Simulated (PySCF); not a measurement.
# C₂H₃BiN (charge +3): what the fields show

```yaml
atoms:
  - { symbol: Bi, position_ang: [0.0000, 0.0000, -0.3753] }
  - { symbol: N, position_ang: [0.0000, 0.0000, 1.7222] }
  - { symbol: C, position_ang: [0.0000, 0.0000, 2.9185] }
  - { symbol: C, position_ang: [-0.0001, 0.0000, 4.3038] }
  - { symbol: H, position_ang: [-1.0553, 0.0000, 4.6957] }
  - { symbol: H, position_ang: [0.5275, -0.9138, 4.6957] }
  - { symbol: H, position_ang: [0.5275, 0.9138, 4.6957] }
```

Core potentials replace the inner electrons of Bi.

The calculation used PySCF, RKS PBE0, Bi def2-SVP with ECP60, N def2-SVP, C def2-SVP, H def2-SVP; non-relativistic Hamiltonian with scalar-relativistic core potentials where named; density fitting.

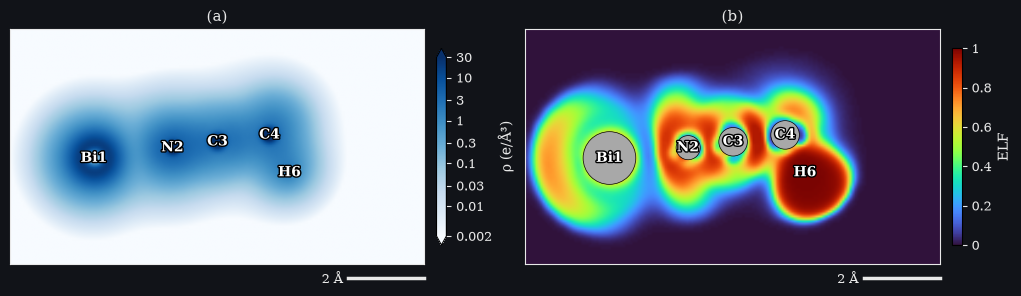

Figure 1. (a) electron density; (b) ELF on the plane of atoms C3, C4 and H6. Grey discs cover the atomic cores in the ELF map.

> Describe what can be read from this map.

Atoms in the plane: Bi, N, C and H. C–N (1.20 Å): ρ at the midpoint is about 3.1 e/Å³; the ELF peaks at about 0.85 between the atoms; a short, multiple covalent bond. C–C (1.39 Å): the density is about 2 e/Å³ at the midpoint; the ELF peaks at about 0.95 between the atoms; a covalent bond. Bi–N (2.10 Å): ρ at the midpoint is about 0.73 e/Å³; the ELF peaks at about 0.85 in the valence shell of N, 0.7 Å from its nucleus, and drops to about 0.15 between the two atoms. C–H (1.13 Å): ρ is about 1.8 e/Å³ halfway; the ELF climbs to about 1 towards the hydrogen, as it does in any bond to H; an ordinary covalent bond to hydrogen.

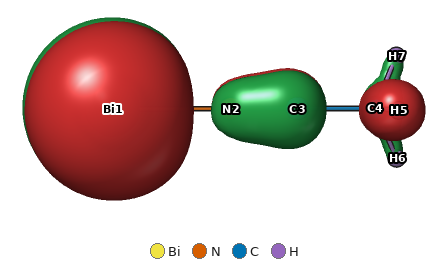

Figure 2. The LUMO at ±0.08 Å⁻³ᐟ² (green and red are the two phases), seen across its widest extent.

> Describe this orbital and give its energy.

By Hirshfeld shares it lies mainly on Bi1 (about 85 %). Its energy is −21.44 eV.

The PySCF run behind this (7 atoms in its input) took 13 s of wall time on 2 threads of Intel Xeon Platinum 8488C (Sapphire Rapids). The host was shared, so the time is rough.
